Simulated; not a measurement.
# BF$_{3}$···H$_{2}$O: what the fields show

Input

```
crystal:
  periodic: [false, false, false]
  atoms:
    - { symbol: B, position_ang: [0.0, 0.0, 0.0] }
    - { symbol: F, position_ang: [0.0, 0.0, 1.67] }
    - { symbol: F, position_ang: [1.1431, 0.0, -0.66] }
    - { symbol: F, position_ang: [-1.1431, 0.0, -0.66] }
    - { symbol: O, position_ang: [0.0715, -1.6212, 0.5392] }
    - { symbol: H, position_ang: [-0.475, -2.2058, -0.077] }
    - { symbol: H, position_ang: [0.0453, -1.0266, 1.5024] }
basis:
  gaussian: { orbitals: def2-SVP }
hamiltonian:
  xc: hf
relax:
  f_tol: 0.15
  max_steps: 25
  restrain:
    - { distance: [0, 4], at: 2.61, k: 30.0 }
    - { distance: [6, 1], at: 2.12, k: 30.0 }
    - { distance: [0, 1], at: 1.32, k: 30.0 }
    - { distance: [6, 4], at: 1.01, k: 30.0 }
output:
  orbitals: {}
```

Command:

```sh
dft run input.yaml --threads 1 --pin off --max-ram 2048MiB --backend cpu --events-out ev --progress --plain --runs-dir out
```

The fields are those of the run's last geometry, not of the input's.

Not at a stationary point (largest force 1.4 eV/Å).

Method: RHF/def2-SVP.

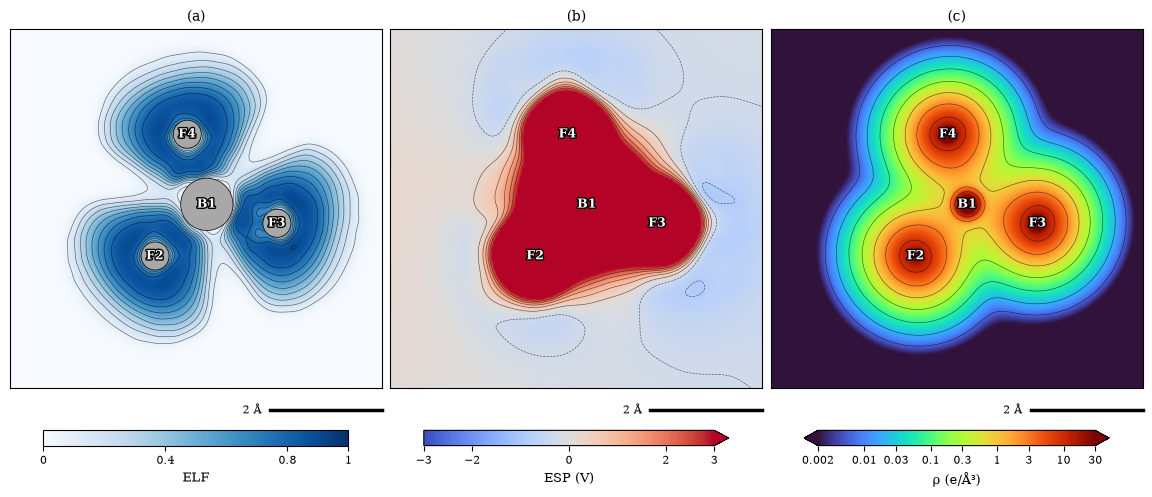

Figure 1. (a) ELF; (b) molecular electrostatic potential; (c) total electron density on the plane of atoms F3, B1 and F4. Grey discs cover the atomic cores in the ELF map.

What do the fields say about this system?

The section cuts through B and F sites.
B–F (1.30 Å): the density is about 2.4 e/Å³ at the midpoint; the ELF peaks at about 0.85 between the atoms; a polar covalent bond.
The ELF also peaks beside F2, F3 and F4, away from the bonds: lone-pair regions.
Outside the dense part of the complex the potential is most negative (−0.9 V) near F3.

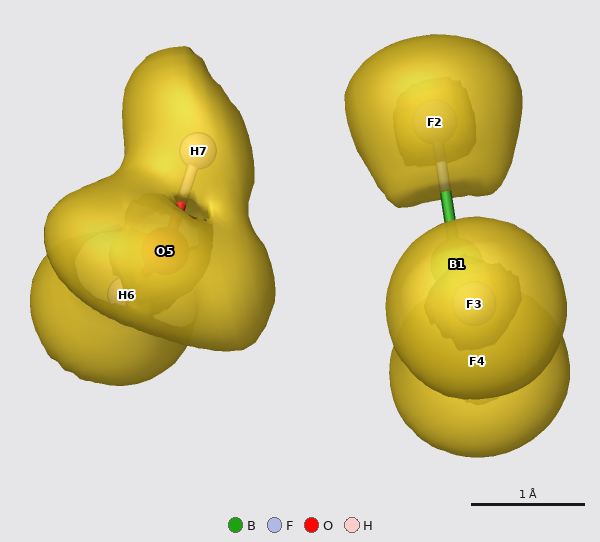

Figure 2. Isosurface of the ELF at 0.75 (yellow), seen at a tilt. Core shells and regions of very low density are left out.

Identify the bonds, lone pairs and shells in this picture.

The surface consists of three regions on F in which the atom's valence shell and bonds are merged and one joined region spread over several atoms (H, O), in which their bonds and any lone pairs are merged. Profiles from the grid: B1···O5 (2.60 Å): the ELF is about 0.10 at the midpoint.

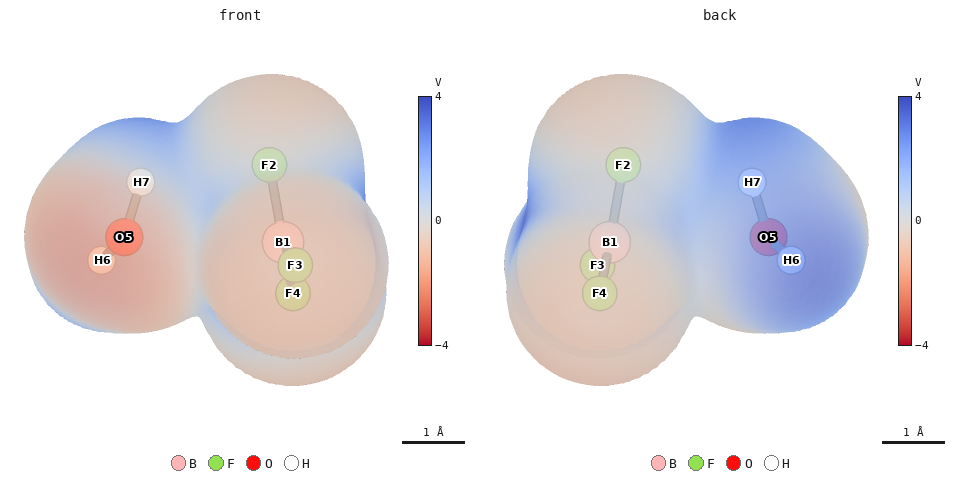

Figure 3. The electrostatic potential painted on the density surface at 0.002 e/bohr³, seen from the front and from behind; red is negative and blue positive.

Describe the electrostatic potential map.

The most negative region (about −1.6 V, or −37 kcal/mol for a unit charge) lies over O5, the most positive (about +2.9 V, or +67 kcal/mol for a unit charge) over B1. O5 is a likely acceptor of a hydrogen bond.

The run behind this (7 atoms in its input) took 18 s of wall time on one thread of Arm Neoverse V1, with a peak memory of 0.14 GiB. The host was shared, so the time is rough. The program was a development build.
